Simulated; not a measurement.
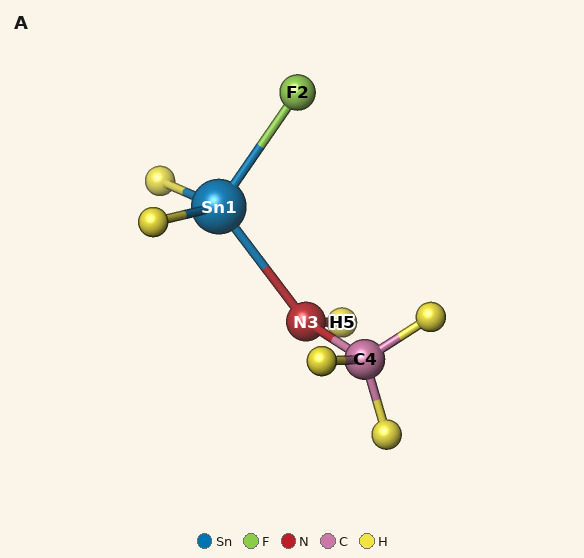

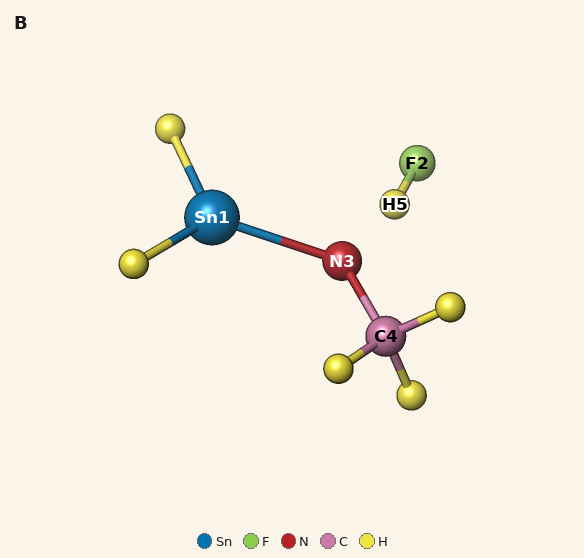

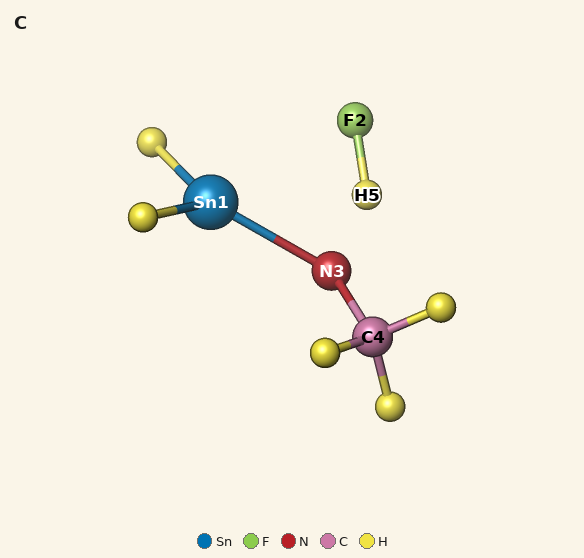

Three stationary points along one reaction path, in mixed order. Sticks follow a distance rule, so a partial bond may show as a full stick or not at all. Charge 0, singlet. Geometries: PBE0-D4/def2-TZVP; all other levels are single points on them, and energies count from the start as drawn. Program: an electronic-structure code, core potentials on Sn. In CBS estimates cores are frozen, and CCSD(T) − MP2 is taken in the smaller basis.

**Which panel shows the transition state?**

C.

**Which bonds form and which break from A to B?**

Formed: F2–H5; broken: Sn1–F2, N3–H5. At the saddle point F2···H5 is 1.11 Å, Sn1···F2 is 2.58 Å, N3···H5 is 1.33 Å.

Give the electronic barrier and the reaction energy from A to B in eV (no zero-point energy) with CCSD(T)/CBS (MP2 limit from def2-TZVPP and def2-QZVPP plus CCSD(T) − MP2); ωB97M-V/def2-SVP.

| level | barrier | reaction energy |
| --- | --- | --- |
| CCSD(T)/CBS (MP2 limit from def2-TZVPP and def2-QZVPP plus CCSD(T) − MP2) | 2.676 | +2.388 |
| ωB97M-V/def2-SVP | 2.712 | +2.687 |

Run times: 3 of the runs behind this (wB97M-V/def2-SVP; inputs of 10 atoms) needed 3.2 to 3.7 s of wall time each, on 4 threads of Arm Neoverse V2. Launch command: `dft run in.yaml --threads 4 --pin off --events-out ev --progress --plain --max-ram 9574MiB`. The hosts were shared, and the program was a development build.
